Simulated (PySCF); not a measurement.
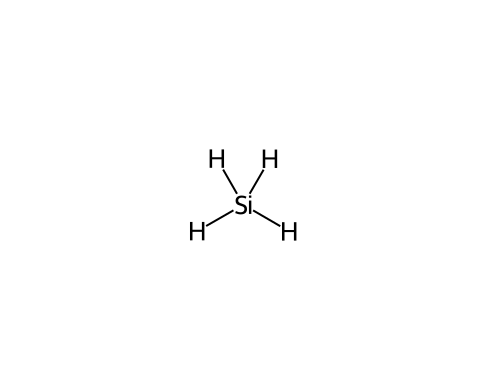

Simulated data, not a measurement (program: PySCF).

A structural formula.

**Write the SMILES.**

[SiH4]

**Give the formula, hydrogens included.**

SiH4.

**An optimisation with PBE0-D3(BJ)/def2-SVP gave a structure of which point group?**

Td.

Cost: the PBE0-D3(BJ)/def2-SVP geometry optimisation behind this (5 atoms in its input) took 0.82 s of wall time on one thread of Intel Xeon 6975P-C, with a peak memory of 0.24 GiB. The host was shared with other jobs, which can slow a run.
